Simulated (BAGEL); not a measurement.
# HF/STO-3G (density fitting with qzvpp-jkfit) run of CH3FGe (SMILES [CH3][Ge][F])

What is the energy change on altering one bond length of CH3FGe at HF/STO-3G (density fitting with qzvpp-jkfit)? 

The results are computed with BAGEL 1.2.2.

1 further run of the same task is left out (set aside as unsound or not needed).

## Step 1: Starting point

The species is CH3FGe (6 atoms), meant as a singlet with charge 0. SMILES: `[CH3][Ge][F]`. The coordinates come from a PBE0-D4/def2-TZVP relaxation.

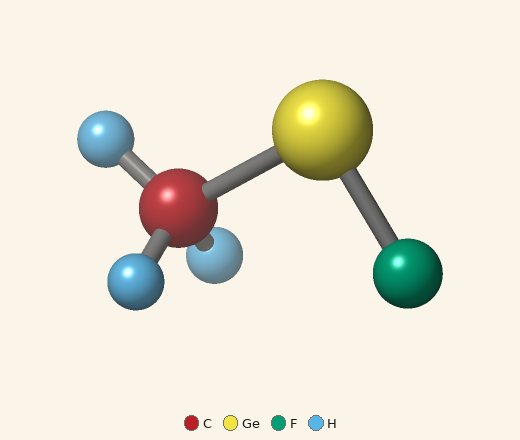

The structure, seen from a chosen angle (carbon red, germanium yellow, fluorine teal, hydrogen blue).

## Step 2: The energy at HF/STO-3G (density fitting with qzvpp-jkfit)

Input file calc.json:

```json
{ "bagel": [

{
  "title": "molecule",
  "basis": "sto-3g",
  "df_basis": "qzvpp-jkfit",
  "angstrom": true,
  "geometry": [
    { "atom": "C", "xyz": [      -0.297300,       0.450300,      -0.197800 ] },
    { "atom": "Ge", "xyz": [       1.362700,      -0.249000,       0.627600 ] },
    { "atom": "F", "xyz": [       0.852000,      -1.939400,       0.592000 ] },
    { "atom": "H", "xyz": [      -0.282700,       1.534200,      -0.326300 ] },
    { "atom": "H", "xyz": [      -1.150400,       0.170400,       0.429400 ] },
    { "atom": "H", "xyz": [      -0.442100,      -0.030400,      -1.171000 ] }
  ]
},

{
  "title": "hf"
},

{
  "title": "print",
  "file": "orbitals.molden",
  "orbitals": true
}

]}
```

Command:

```console
$ BAGEL_NUM_THREADS=1 BAGEL calc.json > calc.out
```

Log:

```text
* using 1 threads per process

  ===============================================================
  ===============================================================

  *** Geometry ***

  { "atom" : "C", "xyz" : [     -0.561816,      0.850944,     -0.373788 ] },
  { "atom" : "Ge", "xyz" : [      2.575130,     -0.470542,      1.185992 ] },
  { "atom" : "F", "xyz" : [      1.610047,     -3.664935,      1.118718 ] },
  { "atom" : "H", "xyz" : [     -0.534226,      2.899218,     -0.616618 ] },
  { "atom" : "H", "xyz" : [     -2.173941,      0.322009,      0.811448 ] },
  { "atom" : "H", "xyz" : [     -0.835448,     -0.057448,     -2.212869 ] },

  Number of auxiliary basis functions:      472

  Since a DF basis is specified, we compute 2- and 3-index integrals:
    o Being stored without compression. Storage requirement is 0.004 GB

  Number of basis functions:       31
  Number of electrons      :       50

    * METHOD: MOLECULE                             0.16

  *** RHF ***

  === Nuclear Repulsion ===
   181.7766031298

      * DIIS with orbital gradients will be used.

  === RHF iteration (sto-3g) ===
      0      -2188.85586116          0.01152621           0.02
      1      -2188.91117411          0.00461159           0.02
      2      -2188.91780144          0.00091087           0.02
      3      -2188.91841828          0.00026805           0.02
      4      -2188.91846971          0.00012218           0.02
      5      -2188.91848304          0.00002077           0.02
      6      -2188.91848330          0.00000665           0.02
      7      -2188.91848333          0.00000178           0.02
      8      -2188.91848333          0.00000055           0.02
      9      -2188.91848333          0.00000023           0.02
     10      -2188.91848333          0.00000008           0.02
     11      -2188.91848333          0.00000003           0.02
     12      -2188.91848333          0.00000001           0.02
    * SCF iteration converged.

    * Permanent dipole moment:
           (   -0.026508,    -0.297760,     0.022013) a.u.

    * METHOD: HF                                   0.37

    * METHOD: PRINT                                0.00

  ===============================================================
```

It took 0.66 s on 1 thread of Arm Neoverse V1, shared host.

## Step 3: The distorted shape, same level

Input file job.json:

```json
{ "bagel" : [

{
  "title" : "molecule",
  "basis" : "sto-3g",
  "df_basis" : "qzvpp-jkfit",
  "angstrom" : true,
  "geometry" : [
    { "atom" : "C", "xyz" : [    0.129228,    0.590243,   -0.511384 ] },
    { "atom" : "Ge", "xyz" : [    1.789228,   -0.109057,    0.314016 ] },
    { "atom" : "F", "xyz" : [    1.278528,   -1.799457,    0.278416 ] },
    { "atom" : "H", "xyz" : [    0.143828,    1.674143,   -0.639884 ] },
    { "atom" : "H", "xyz" : [   -1.150400,    0.170400,    0.429400 ] },
    { "atom" : "H", "xyz" : [   -0.015572,    0.109543,   -1.484584 ] }
  ]
},
{ "title" : "hf" },
{ "title" : "print", "file" : "orbitals.molden", "orbitals" : true }

]}
```

Command:

```console
$ BAGEL_NUM_THREADS=1 BAGEL job.json > job.out
```

Log:

```text
* using 1 threads per process

  ===============================================================
  ===============================================================

  *** Geometry ***

  { "atom" : "C", "xyz" : [      0.244206,      1.115398,     -0.966376 ] },
  { "atom" : "Ge", "xyz" : [      3.381151,     -0.206088,      0.593404 ] },
  { "atom" : "F", "xyz" : [      2.416068,     -3.400481,      0.526130 ] },
  { "atom" : "H", "xyz" : [      0.271796,      3.163672,     -1.209206 ] },
  { "atom" : "H", "xyz" : [     -2.173941,      0.322009,      0.811448 ] },
  { "atom" : "H", "xyz" : [     -0.029427,      0.207006,     -2.805457 ] },

  Number of auxiliary basis functions:      472

  Since a DF basis is specified, we compute 2- and 3-index integrals:
    o Being stored without compression. Storage requirement is 0.004 GB

  Number of basis functions:       31
  Number of electrons      :       50

    * METHOD: MOLECULE                             0.16

  *** RHF ***

  === Nuclear Repulsion ===
   179.6762461905

      * DIIS with orbital gradients will be used.

  === RHF iteration (sto-3g) ===
      0      -2188.72595074          0.01238937           0.02
      1      -2188.78558960          0.00531012           0.02
      2      -2188.79425257          0.00110258           0.02
      3      -2188.79505098          0.00034963           0.02
      4      -2188.79512135          0.00015438           0.02
      5      -2188.79514203          0.00003303           0.02
      6      -2188.79514285          0.00000878           0.02
      7      -2188.79514292          0.00000289           0.02
      8      -2188.79514292          0.00000098           0.02
      9      -2188.79514292          0.00000044           0.02
     10      -2188.79514292          0.00000018           0.02
     11      -2188.79514292          0.00000008           0.02
     12      -2188.79514292          0.00000003           0.02
     13      -2188.79514292          0.00000001           0.02
     14      -2188.79514292          0.00000000           0.02
    * SCF iteration converged.

    * Permanent dipole moment:
           (   -0.149604,    -0.332914,     0.097416) a.u.

    * METHOD: HF                                   0.41

    * METHOD: PRINT                                0.00

  ===============================================================
```

It took 0.68 s on 1 thread of Arm Neoverse V1, shared host.

## Step 4: Summary of results

Level: HF/STO-3G (density fitting with qzvpp-jkfit).

```
                                                         quantity           value
                                        first shape: total energy  -2188.91848 Eh
                                       first shape: dipole moment          0.76 D
                                         first shape: HOMO energy        -6.32 eV
                                         first shape: LUMO energy         5.05 eV
                                       first shape: HOMO–LUMO gap        11.37 eV
                                    distorted shape: total energy  -2188.79514 Eh
                                   distorted shape: dipole moment          0.96 D
                                     distorted shape: HOMO energy        -6.33 eV
                                     distorted shape: LUMO energy         4.83 eV
                                   distorted shape: HOMO–LUMO gap        11.16 eV
energy change with the C1–H5 bond stretched from 1.095 to 1.643 Å        3.356 eV
```

With the C1–H5 bond stretched from 1.095 to 1.643 Å the energy rises by 3.36 eV (324 kJ/mol). The first shape isn't relaxed at this level, so the change isn't measured from a minimum. The minimal basis adds a large error of its own.
